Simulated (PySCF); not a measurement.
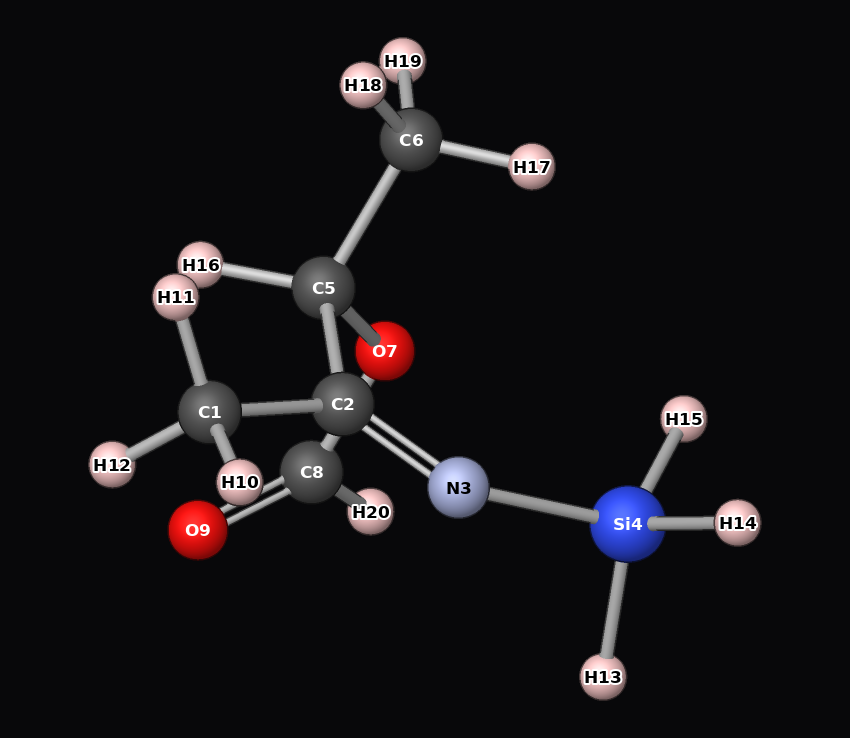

The questions are on Hirshfeld charges. Computed geometry: GFN2-xTB optimisation. No frequency run is at hand to confirm it as a minimum. Level of theory: PBE0/pcSseg-1, gas phase (PySCF 2.14.0).

List the Hirshfeld charges.

| atom | value (e) |
| --- | --- |
| C1 | −0.12 |
| C2 | 0.11 |
| N3 | −0.24 |
| Si4 | 0.32 |
| C5 | 0.05 |
| C6 | −0.12 |
| O7 | −0.08 |
| C8 | 0.18 |
| O9 | −0.24 |
| H10 | 0.05 |
| H11 | 0.05 |
| H12 | 0.05 |
| H13 | −0.08 |
| H14 | −0.08 |
| H15 | −0.09 |
| H16 | 0.04 |
| H17 | 0.04 |
| H18 | 0.05 |
| H19 | 0.05 |
| H20 | 0.06 |

The geometry is semi-empirical. Around Si such bond lengths and angles can be off by a tenth of an ångström or more and by several degrees, and values that hang on the shape move with them.

Run time: the PBE0/pcSseg-1 NMR shielding run behind this (20 atoms in its input) needed 37 s of wall time on one thread of Arm Neoverse V2, with a peak memory of 1 GiB. The host was shared with other jobs.
